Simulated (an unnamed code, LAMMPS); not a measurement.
# Liquid (K,Cs)F at 1400 K (88 atoms): cost and accuracy of settings, part 2 of 3

Aim: see how far forces, energy, pressure and gap of liquid (K,Cs)F at 1400 K (88 atoms) move when the settings change, and what each change costs. A setting counts as converged where the r.m.s. difference of forces stays under 1 % of the r.m.s. force.

unnamed code; Kohn-Sham DFT, PBE, PAW (set soft_2), plane waves.

The cell: 15 K, 29 Cs and 44 F. The network of bonds at the start is that of the classical potential that made the cell. The ion parameters were fitted for water, not for melts. Only the Γ point is sampled, in a cell whose shortest periodic width is 15 Å. No spin–orbit coupling is included.

So far. Step 4 (Functional LDA): Forces differ from the reference by 117 meV/Å r.m.s., 30 % of their size; the pressure by -1.9 GPa and the gap by -0.085 eV.

### Step 5. Functional RPBE

This functional strengthens the gradient correction of exchange, which tends to weaken binding against PBE.

This step: Kohn-Sham DFT, RPBE, PAW (set soft_2), plane waves (unnamed code).

File input.yaml:

```yaml
crystal:
  lattice:
    - [14.8753, 0.0, 0.0]
    - [0.0, 14.8753, 0.0]
    - [0.0, 0.0, 14.8753]
  atoms:
    [... the 88 atom lines of step 3 ...]
kpoints:
  mp_grid: { grid: [1, 1, 1] }
hamiltonian:
  xc: rpbe
scf:
  occupations: { method: fixed }
output:
  forces: true
  stress: true
  populations: intrinsic
  dos:
    method: { smearing: { sigma: 0.15 } }
    de: 0.1
    projected: { site_lists: { Cs: [Cs], F: [F], K: [K] } }
  eigenvalues: true
```

Run with:

```sh
$ dft run input.yaml --threads 8 --pin off --max-ram 15872MiB --backend cpu --events-out ev --progress --plain --runs-dir out
```

Numbers of over 12 decimals in the logs are rounded to 6 here.

The program printed:

```text
[...]
Crystal: 88 atoms, lattice volume = 3291.525 Å³
Basis set: ecut = 420 eV, 64229 PW (Γ), exchange–correlation on 200×200×200 points (8 copies of the dense FFT grid, shifted against one another)
Bands: 440, of which v1, the nominal top of the filled ones, is band 352 counted from 1 (351 counted from 0)
Symmetry: 1 space group operations
[...]
k-points: 1
[...]
SCF iter   1: F=—  HF=-223612.934337 eV  |F-HF|=—  |Δ(HF+E_count)|=         —  Δρ=2.94e-3  dr2=3.46e-1  ethr=1.77e-3  ⟨swp⟩=6.0  Hψ=1384  notcnv=0  defer=85
[...]
SCF iter   9: F=—  HF=-223612.874784 eV  |F-HF|=—  |Δ(HF+E_count)|=   1.15e-6  Δρ=2.96e-6  dr2=3.64e-7  ethr=6.77e-10  ⟨swp⟩=2.0  Hψ=698  notcnv=0  defer=86
SCF iter  10: F=-223612.874784 eV  HF=-223612.874784 eV  |F-HF|=1.74e-8  |Δ(HF+E_count)|=   1.02e-7  Δρ=9.76e-7  dr2=3.79e-8  ethr=1.42e-11  ⟨swp⟩=20.0  Hψ=3132  notcnv=0
SCF 1 converged in 10 iterations: F = -223612.874784 eV  dr2 = 3.79e-8
[...]
SCF converged after 10 iterations
Free energy (F): -223612.874784 eV
[...]
Internal energy: -223612.874784 eV  (E = F + TS)
E sigma→0 (E₀):  -223612.874784 eV
Fermi energy:    0.852963 eV
[...]
Σ components = -223612.874784   (vs F -223612.874784, Δ=0.00e0)
--- Forces (eV/Å), atoms counted from 1 ---
  atom   1  K     -1.15648667     0.10596972    -0.18066277
  atom   2  K     -0.21466589     0.44234990    -0.32258280
  atom   3  K      0.34785218    -0.19350286     0.06662479
  atom   4  K     -0.84383587    -0.19296569    -1.43921330
[...]
atom  88  F     -0.25087013    -0.48643705    -0.44000942
  max |Σ_I F_I| component: 2.47e-5 eV/Å
--- Stress (GPa, compression-positive) ---
        0.480230      -0.106937       0.171063
       -0.106937       0.432038       0.118961
        0.171063       0.118961       0.799732
  P = ⅓ Tr σ = 0.5707 GPa (5.707 kbar)
--- Band table (eV) ---
[...]
--- intrinsic populations: 88 sites ---
  site symbol       q [e]
     0      K      8.1340
     1      K      8.1425
     2      K      8.1515
[...]
87      F      7.9029
  spilling = -0.000000 (of n_electrons = 704.000000)
```

The job ended after 80 s (8 threads of Arm Neoverse N1, shared host; peak memory 4.1 GiB).

Forces differ from the reference by 56 meV/Å r.m.s., 14 % of their size; the pressure by +1.0 GPa and the gap by -0.059 eV.

### Step 6. Functional revPBE

This functional strengthens the gradient correction of exchange, which tends to weaken binding against PBE.

This step: Kohn-Sham DFT, revPBE, PAW (set soft_2), plane waves (unnamed code).

input.yaml, the sections that differ from step 5:

```yaml
hamiltonian:
  xc: revpbe
output:
  forces: true
  stress: true
  populations: true
  dos:
    method: { smearing: { sigma: 0.1 } }
    de: 0.1
    projected: { site_lists: { Cs: [Cs], F: [F], K: [K] } }
  eigenvalues: true
# crystal, kpoints, scf: as in step 5
```

The program printed:

```text
[...]
Crystal: 88 atoms, lattice volume = 3291.525 Å³
Basis set: ecut = 420 eV, 64229 PW (Γ), exchange–correlation on 200×200×200 points (8 copies of the dense FFT grid, shifted against one another)
Bands: 440, of which v1, the nominal top of the filled ones, is band 352 counted from 1 (351 counted from 0)
Symmetry: 1 space group operations
[...]
k-points: 1
[...]
SCF iter   1: F=—  HF=-223489.685745 eV  |F-HF|=—  |Δ(HF+E_count)|=         —  Δρ=2.83e-3  dr2=3.43e-1  ethr=1.77e-3  ⟨swp⟩=6.0  Hψ=1384  notcnv=0  defer=86
[...]
SCF iter   9: F=—  HF=-223489.644642 eV  |F-HF|=—  |Δ(HF+E_count)|=   1.03e-6  Δρ=2.91e-6  dr2=3.23e-7  ethr=6.10e-10  ⟨swp⟩=2.0  Hψ=697  notcnv=0  defer=86
SCF iter  10: F=-223489.644642 eV  HF=-223489.644642 eV  |F-HF|=3.28e-8  |Δ(HF+E_count)|=   7.07e-8  Δρ=8.74e-7  dr2=3.08e-8  ethr=1.42e-11  ⟨swp⟩=21.0  Hψ=3131  notcnv=0
SCF 1 converged in 10 iterations: F = -223489.644642 eV  dr2 = 3.08e-8
[...]
SCF converged after 10 iterations
Free energy (F): -223489.644642 eV
[...]
Internal energy: -223489.644642 eV  (E = F + TS)
E sigma→0 (E₀):  -223489.644642 eV
Fermi energy:    0.847172 eV
[...]
Σ components = -223489.644642   (vs F -223489.644642, Δ=0.00e0)
--- Forces (eV/Å), atoms counted from 1 ---
  atom   1  K     -1.13380016     0.11004768    -0.18127985
  atom   2  K     -0.21241280     0.45167177    -0.33706870
  atom   3  K      0.35247387    -0.18627283     0.07184260
  atom   4  K     -0.84884405    -0.17702804    -1.41956801
[...]
atom  88  F     -0.25161462    -0.47541314    -0.44422118
  max |Σ_I F_I| component: 3.20e-5 eV/Å
--- Stress (GPa, compression-positive) ---
        0.322705      -0.101002       0.160896
       -0.101002       0.292606       0.125884
        0.160896       0.125884       0.642653
  P = ⅓ Tr σ = 0.4193 GPa (4.193 kbar)
--- Band table (eV) ---
[...]
--- Löwdin populations: 88 sites ---
  site symbol       q [e]
     0      K      8.1346
     1      K      8.1418
     2      K      8.1521
[...]
87      F      7.8013
  spilling = 0.006546 (of n_electrons = 704.000000)
```

Wall time 79 s (8 threads); peak memory 4.1 GiB.

Forces differ from the reference by 40 meV/Å r.m.s., 10 % of their size; the pressure by +0.87 GPa and the gap by +0.14 eV.

### Step 7. Cutoff 350 eV

A lower cutoff means fewer plane waves; the question is what that does to the forces. It goes from 420 to 350 eV.

This step: Kohn-Sham DFT, PBE, PAW (set soft_2), plane waves (unnamed code).

input.yaml, as its differences from that of step 6:

```diff
@@ -10,3 +10,3 @@
 hamiltonian:
-  xc: revpbe
+  xc: pbe
 scf:
@@ -22 +22,3 @@
   eigenvalues: true
+basis:
+  ecutwfc: "350 eV"
```

The program printed:

```text
Warning: basis.ecutwfc = 350 eV is below the records' recommended 420 eV, and the density's cutoff is lower with it unless basis.ecutrho_ratio is high enough to keep the records' density cutoff: compare with a run at a higher cutoff
[...]
Crystal: 88 atoms, lattice volume = 3291.525 Å³
Basis set: ecut = 350 eV, 48885 PW (Γ), exchange–correlation on 192×192×192 points (8 copies of the dense FFT grid, shifted against one another)
Bands: 440, of which v1, the nominal top of the filled ones, is band 352 counted from 1 (351 counted from 0)
Symmetry: 1 space group operations
[...]
k-points: 1
[...]
SCF iter   1: F=—  HF=-223171.166766 eV  |F-HF|=—  |Δ(HF+E_count)|=         —  Δρ=4.46e-3  dr2=2.70e-1  ethr=1.77e-3  ⟨swp⟩=5.0  Hψ=1383  notcnv=0  defer=86
[...]
SCF iter   9: F=—  HF=-223171.162818 eV  |F-HF|=—  |Δ(HF+E_count)|=   7.81e-7  Δρ=3.28e-6  dr2=3.96e-7  ethr=6.60e-10  ⟨swp⟩=2.0  Hψ=693  notcnv=0  defer=86
SCF iter  10: F=-223171.162818 eV  HF=-223171.162818 eV  |F-HF|=2.85e-9  |Δ(HF+E_count)|=   6.75e-8  Δρ=9.20e-7  dr2=3.90e-8  ethr=1.42e-11  ⟨swp⟩=20.0  Hψ=2945  notcnv=0
SCF 1 converged in 10 iterations: F = -223171.162818 eV  dr2 = 3.90e-8
[...]
SCF converged after 10 iterations
Free energy (F): -223171.162818 eV
[...]
Internal energy: -223171.162818 eV  (E = F + TS)
E sigma→0 (E₀):  -223171.162818 eV
Fermi energy:    0.670522 eV
[...]
Σ components = -223171.162818   (vs F -223171.162818, Δ=0.00e0)
--- Forces (eV/Å), atoms counted from 1 ---
  atom   1  K     -1.07092518     0.10052105    -0.18806659
  atom   2  K     -0.20821697     0.47507525    -0.39065464
  atom   3  K      0.35819396    -0.18973168     0.08964351
  atom   4  K     -0.86925526    -0.13410766    -1.37920212
[...]
atom  88  F     -0.25153766    -0.45028118    -0.44837918
  max |Σ_I F_I| component: 4.24e-5 eV/Å
--- Stress (GPa, compression-positive) ---
       -0.558952      -0.086531       0.138980
       -0.086531      -0.569279       0.140494
        0.138980       0.140494      -0.255175
  P = ⅓ Tr σ = -0.4611 GPa (-4.611 kbar)
--- Band table (eV) ---
[...]
--- Löwdin populations: 88 sites ---
  site symbol       q [e]
     0      K      8.1388
     1      K      8.1476
     2      K      8.1567
[...]
87      F      7.7992
  spilling = 0.006449 (of n_electrons = 704.000000)
```

The job ended after 55 s (8 threads; peak memory 3.3 GiB; 6.2 min of CPU time).

The program notes that the cutoff lies under the one recommended for these potentials.

Forces differ from the reference by 1.8 meV/Å r.m.s., 0.47 % of their size, within a tolerance of 1 %; the energy by +57 meV/atom.

### Step 8. Another setting: hamiltonian.dispersion = "d3bjatm"

Changed here: hamiltonian.dispersion = "d3bjatm".

This step: Kohn-Sham DFT, PBE+D3(BJ) with three-body term, PAW (set soft_2), plane waves (unnamed code).

input.yaml, the sections that differ from step 7:

```yaml
kpoints:
  mp_grid: { grid: [1, 1, 1], shift: [0.0, 0.0, 0.0] }
hamiltonian:
  xc: pbe
  dispersion: d3bjatm
output:
  forces: true
  stress: true
  populations: true
  dos:
    method: { smearing: { sigma: 0.15 } }
    de: 0.1
    projected: { site_lists: { Cs: [Cs], F: [F], K: [K] } }
  eigenvalues: true
# crystal, scf: as in step 7
# basis: removed
```

The program printed:

```text
[...]
Crystal: 88 atoms, lattice volume = 3291.525 Å³
Basis set: ecut = 420 eV, 64229 PW (Γ), exchange–correlation on 200×200×200 points (8 copies of the dense FFT grid, shifted against one another)
Bands: 440, of which v1, the nominal top of the filled ones, is band 352 counted from 1 (351 counted from 0)
Symmetry: 1 space group operations
[...]
k-points: 1
[...]
SCF iter   1: F=—  HF=-223184.362090 eV  |F-HF|=—  |Δ(HF+E_count)|=         —  Δρ=1.44e-3  dr2=1.44e-1  ethr=1.77e-3  ⟨swp⟩=6.0  Hψ=1384  notcnv=0  defer=86
[...]
SCF iter   9: F=—  HF=-223184.349785 eV  |F-HF|=—  |Δ(HF+E_count)|=   2.93e-7  Δρ=3.41e-6  dr2=3.59e-7  ethr=3.61e-10  ⟨swp⟩=2.0  Hψ=693  notcnv=0  defer=82
SCF iter  10: F=-223184.349785 eV  HF=-223184.349785 eV  |F-HF|=2.62e-9  |Δ(HF+E_count)|=   4.52e-8  Δρ=7.91e-7  dr2=3.54e-8  ethr=1.42e-11  ⟨swp⟩=20.0  Hψ=3138  notcnv=0
SCF 1 converged in 10 iterations: F = -223184.349785 eV  dr2 = 3.54e-8
[...]
SCF converged after 10 iterations
Free energy (F): -223184.349785 eV
[...]
Internal energy: -223184.349785 eV  (E = F + TS)
E sigma→0 (E₀):  -223184.349785 eV
Fermi energy:    0.674866 eV
[...]
Σ components = -223184.349785   (vs F -223184.349785, Δ=0.00e0)
--- Forces (eV/Å), atoms counted from 1 ---
  atom   1  K     -1.06709395     0.09966053    -0.17818359
  atom   2  K     -0.19799119     0.48217334    -0.39543292
  atom   3  K      0.35020980    -0.19174471     0.09514865
  atom   4  K     -0.87420224    -0.13685641    -1.37676573
[...]
atom  88  F     -0.25206927    -0.45414341    -0.44673933
  max |Σ_I F_I| component: 4.75e-5 eV/Å
--- Stress (GPa, compression-positive) ---
       -0.921923      -0.086201       0.142376
       -0.086201      -0.937691       0.137917
        0.142376       0.137917      -0.620466
  P = ⅓ Tr σ = -0.8267 GPa (-8.267 kbar)
--- Band table (eV) ---
[...]
--- Löwdin populations: 88 sites ---
  site symbol       q [e]
     0      K      8.1395
     1      K      8.1482
     2      K      8.1573
[...]
87      F      7.7936
  spilling = 0.006765 (of n_electrons = 704.000000)
```

Elapsed: 62 s, on 8 threads; peak memory 4.1 GiB.

Forces differ from the reference by 4.7 meV/Å r.m.s., 1.2 % of their size; the pressure by -0.37 GPa.

### Step 9. What each setting buys

Each row is set against the plane-wave reference (Kohn-Sham DFT, PBE, PAW (set soft_2), plane waves; r.m.s. force component 0.392 eV/Å). Energies are set beside the reference only for runs with its functional, potentials and electron count. The program adds a Pulay correction for the finite basis to its stress, so pressure follows the cutoff otherwise than in a code without one. Times are for 8 threads of Arm Neoverse N1, shared host. The reference's time includes grids, which some other runs skip.

```csv
run,"Δ force, r.m.s. (meV/Å)",share of r.m.s. force (%),Δ energy (meV/atom),Δ pressure (GPa),Δ gap (eV),cycles,time,host memory (GiB)
reference,-,-,-,-,-,10,69 s,4.1
functional LDA,117,29.8,-,-1.91,-0.085,11,76 s,3.8
functional RPBE,55.7,14.2,-,1.02,-0.0592,10,80 s,4.1
functional revPBE,40.4,10.3,-,0.872,0.138,10,79 s,4.1
cutoff 350 eV,1.83,0.466,57.4,-0.0086,6.0e-4,10,55 s,3.3
hamiltonian.dispersion = "d3bjatm",4.70,1.20,-,-0.374,0,10,62 s,4.1
```

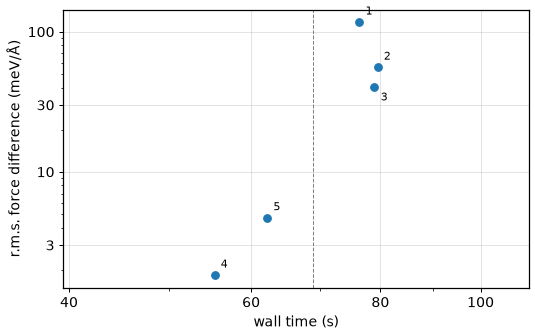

Force difference from the reference against wall time; the dashed line marks the reference's time. Points: 1 functional LDA; 2 functional RPBE; 3 functional revPBE; 4 cutoff 350 eV; 5 hamiltonian.dispersion = "d3bjatm".

### Step 10. The reference in detail

With the settings judged, the reference run is read for its physics.

Length of the force by element:

```csv
element,coordination,atoms,mean length of the force (eV/Å),spread,least,most
Cs,all,29,0.647,0.422,0.130,1.92
F,all,44,0.54,0.250,0.09,1.22
K,all,15,0.603,0.394,0.0764,1.64
```

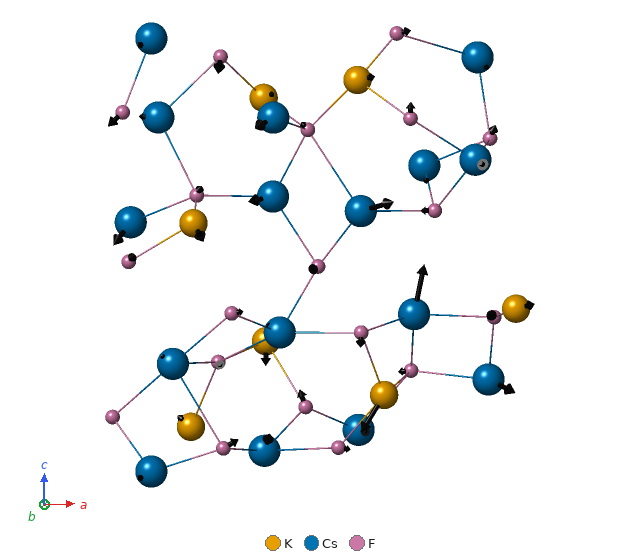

Forces as arrows; the longest in the cell is 1.92 eV/Å. Drawn is a slice 6 Å thick, seen along the normal of the ac plane.

Löwdin charges by element (they lack the spilled electrons, 0.054 e an atom on average):

```csv
element,coordination,atoms,mean charge (e),spread,least,most
Cs,all,29,0.932,0.013,0.910,0.961
F,all,44,-0.795,0.0038,-0.804,-0.786
K,all,15,0.849,0.0144,0.811,0.864
```

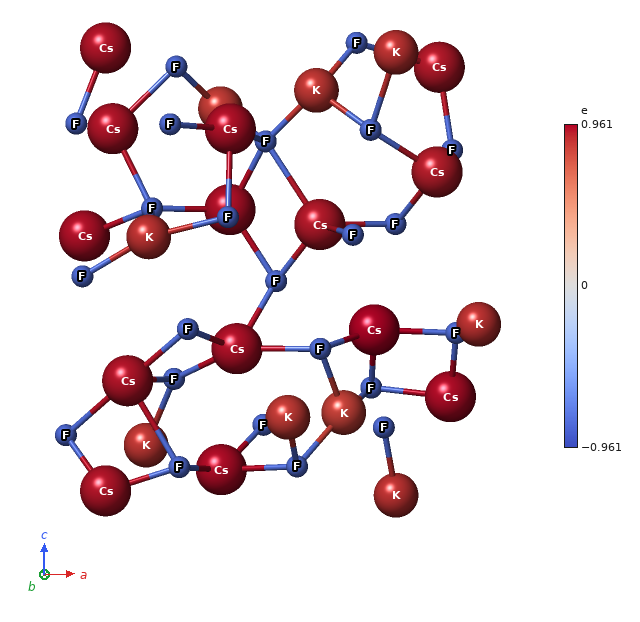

Atoms coloured by Löwdin charge. Drawn is a slice 7 Å thick, seen along the normal of the ac plane.

States in the cell by windows of 1 eV, zero at the Fermi level; the larger projections on atomic orbitals stand beside the total:

```csv
from (eV),to (eV),total,F p,Cs p,K p
-18,-17,0.9,0.0,0.0,0.0
-17,-14,0.0,0.0,0.0,0.0
-14,-13,15.1,0.0,0.0,15.0
-13,-12,43.8,0.1,0.1,43.5
-12,-11,30.6,0.2,0.0,30.3
-11,-10,0.5,0.0,0.0,0.5
-10,-8,0.0,0.0,0.0,0.0
-8,-7,39.8,0.8,38.6,0.0
-7,-6,100.9,3.0,96.8,0.1
-6,-5,31.3,1.2,29.7,0.0
-5,-4,2.0,0.1,1.9,0.0
-4,-3,0.0,0.0,0.0,0.0
-3,-2,15.2,14.4,0.2,0.0
-2,-1,94.3,89.5,1.8,0.2
-1,0,150.9,143.8,2.9,0.1
0,1,3.6,3.4,0.1,0.0
1,2,0.0,0.0,0.0,0.0
2,3,0.1,0.0,0.0,0.0
3,4,7.5,0.2,0.1,0.0
4,5,25.4,0.8,0.4,0.1
```

With fixed occupations the program's Fermi level is the highest filled level; weight inside the gap is the broadening of levels at its edges.

Between -26 and -18 eV lie 145 more states.

The stored curve holds about 674 of the 704 electrons; the rest, give or take the few that broadening carries across the Fermi level, lie in deeper levels below its range.

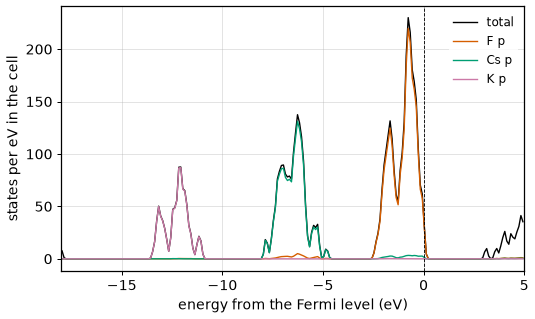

Total and projected density of states, with the broadening of the input.

The levels nearest the highest filled one (over half full), pooled over k-points and spins:

```csv
level less the highest filled one (eV),occupation
-0.124,2
-0.0997,2
-0.0765,2
-0.0338,2
-0.0257,2
0,2
3.11,0
3.61,0
3.86,0
3.98,0
4.04,0
4.10,0
```

[end of part 2 of 3]

[Logs are printed without paths, hosts, clocks, repeated set-up lines and the standing remarks that a program may print on its own settings, such as how far it seeks lower states.]

[Hosts, paths, dates, database ids (printed as entryN), source tags and the programs' standing remarks are cut or masked in the printed files.]
